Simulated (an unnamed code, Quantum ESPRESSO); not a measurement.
# F-CC-F chair, 1 layer: the gap on the mesh at a withheld member of a series

How the rows were computed: Quantum ESPRESSO 7.5, PBE, SG15 norm-conserving. Cell and atoms are relaxed under PBE (GBRV files) and held. Screened hybrids with norm-conserving files, screening 0.106 per bohr, fixed occupations, a 9×9×1 mesh with exchange on 3×3×1 q points. Levels count from the potential in the middle of the vacuum. The series steps the share of short-range exact exchange (0.25 is HSE06, 0 is PBE).

```
share of short-range exact exchange  gap on the mesh (eV)
                                  0                 3.171
                                0.1                 3.894
                               0.15                 4.255
                                0.2                 4.617
                               0.25                 4.979
                                0.4                 6.066
```

One more run was made and is withheld. What is the gap on the mesh at 0.3?

**Worked estimate.** The rows at 0.25 and 0.4 give a slope of (6.066 − (4.979))/(0.4 − (0.25)) = 7.247, so a straight line gives 5.341 eV. A parabola through these and the row at 0.2 gives 5.341 eV.

**The withheld run.** 5.341 eV. The line misses by 0.000 and the parabola by 0.000 eV. Both misses are under 5 % of the step from the nearer row.

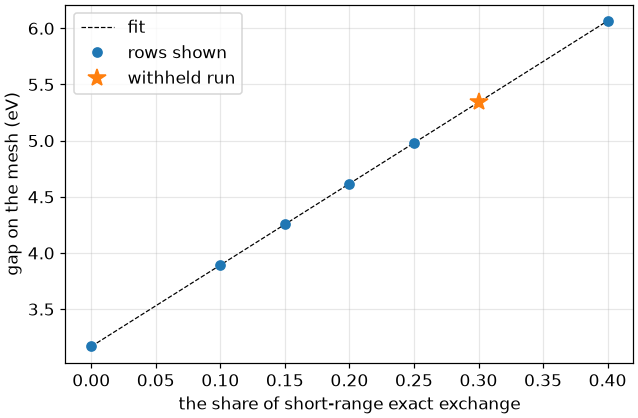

The rows shown, the fit and the withheld run.

**Limits.** Gaps are those of the mesh; no spin-orbit coupling; the q mesh was not tested; the geometry stays that of PBE.

Wall times in the study that this comes from, which may hold more runs than are used here (CF, 4 atoms), all on 4 MPI ranks of Arm Neoverse V2, shared host:

| program | run | level | k-mesh | cutoff | runs | wall time |
| --- | --- | --- | --- | --- | --- | --- |
| Quantum ESPRESSO's pw.x | SCF | PBE | 9×9×1 | 60 Ry | 1 | 3.9 s |
| Quantum ESPRESSO's pp.x | post-processing | PBE | – | – | 1 | 0.62 s |
| Quantum ESPRESSO's pw.x | SCF | screened hybrid | 9×9×1 | 60 Ry | 5 | 15 to 24 s each |
| Quantum ESPRESSO's pp.x | post-processing | screened hybrid | – | – | 5 | 0.63 s each |
| Quantum ESPRESSO's pw.x | SCF | HSE06 | 9×9×1 | 60 Ry | 1 | 19 s |
| Quantum ESPRESSO's pp.x | post-processing | HSE06 | – | – | 1 | 0.63 s |

Each time is that of one step. Some steps read the files of earlier runs, which need not all be listed here.

[Logs are printed without paths, hosts, clocks, repeated set-up lines and the standing remarks that a program may print on its own settings, such as how far it seeks lower states.]
